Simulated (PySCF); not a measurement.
## Run report: C₂H₁₀AlBO, NMR shielding calculation

System: C₂H₁₀AlBO, SMILES BC[O+](C)[AlH3-].
Method: GIAO TPSS/pcSseg-1 NMR shielding, non-relativistic, gas phase (PySCF 2.14.0).

The run did not end well. The geometry comes from this level: GFN2-xTB.

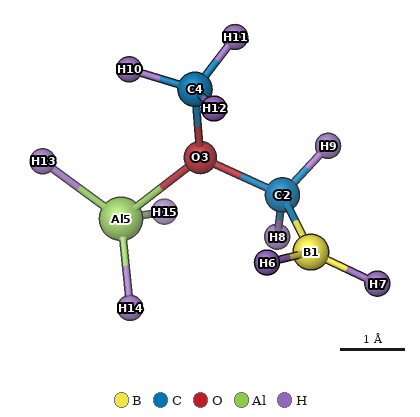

Fig. 1: The structure (ball-and-stick view, seen at a tilt; atoms are numbered from 1 in the order of the input). Sticks mark near contacts. Bond lengths as drawn: Al–H 1.57 to 1.58 Å, Al–O 1.86 Å, B–C 1.56 Å, B–H 1.17 Å, C–H 1.09 to 1.10 Å and C–O 1.41 to 1.43 Å.

The input:
```
{"job": {"kind": "nmr", "xc": "TPSS", "basis": "pcSseg-1", "pop": false, "scf": {"guess": "1e", "max_cycle": 3}}, "charge": 0, "multiplicity": 1}
B     -1.789840    -0.415901    -0.911518
C     -0.435870    -0.924803    -0.315204
O      0.377710     0.046038     0.350135
C     -0.083693     0.420828     1.624498
Al     1.732670     0.667011    -0.766968
H     -2.111810     0.698901    -0.800371
H     -2.466205    -1.188058    -1.464674
H      0.183088    -1.237264    -1.171880
H     -0.518785    -1.814279     0.323860
H      0.598623     1.188729     1.986466
H     -0.069662    -0.436447     2.305661
H     -1.098873     0.822569     1.569672
H      2.377713     1.668308     0.262983
H      0.860167     1.233411    -1.959193
H      2.440352    -0.721054    -1.055381
```

The first line tells a small driver script what to run in PySCF; the rest is the geometry in Å.

Run on 1 CPU thread, shared host.

Command:
```bash
OMP_NUM_THREADS=1 python <driver script> task.json out
```

Output:
```
final grid: 110448 points
cycle   1  E = -266.5801681315  dE =  4.492e+01  |g| = 9.667e+00  |ddm| = 1.760e+02
cycle   2  E = -279.4538723211  dE = -1.287e+01  |g| = 2.319e+01  |ddm| = 1.765e+02
cycle   3  E = -337.3582317071  dE = -5.790e+01  |g| = 1.798e+01  |ddm| = 7.545e+00
SCF not converged, last energy = -337.3582317071
```

Outcome:

| quantity | value |
| --- | --- |
| outcome | not converged |
| total energy | −337.358232 hartree |
| HOMO | −82.28 eV |
| LUMO | −79.11 eV |
| dipole moment | 180.92 D |
| wall time | 8.5 s |
| peak memory | 0.49 GiB |

What went wrong:

Some settings of this run were drawn to be unusual or wrong. The run did not converge. At least one of its steps failed, so the values that rest on that step are not results.

Hardware used: one thread of Intel Xeon Platinum 8375C. The machine was shared with other jobs.
